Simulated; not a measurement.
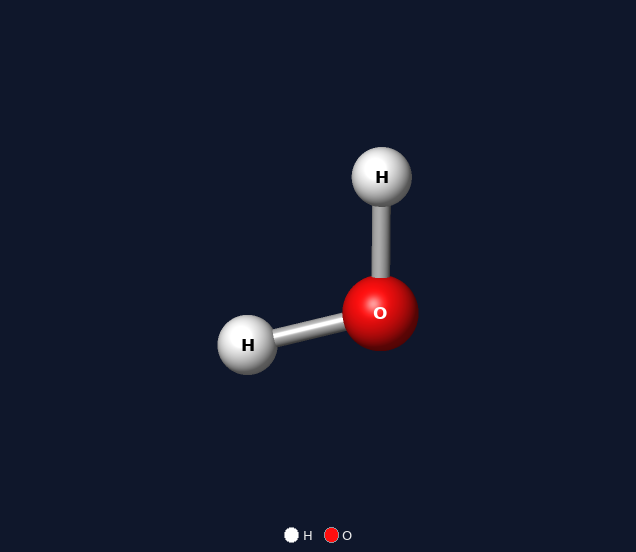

The geometry was computed by an optimisation with PBE0-D4/def2-TZVP. Level of theory: RKS PBE0-D4/def2-TZVP.

Predict the main results.

The species is H₂O.
- dipole moment: 2.07 D
- harmonic zero-point energy: 56.4 kJ/mol

The PBE0-D4/def2-TZVP vibrational analysis behind this (3 atoms in its input) needed 1.1 s of wall time on 4 threads of AMD EPYC 7R13. The host was shared with other jobs. The program was a development build.
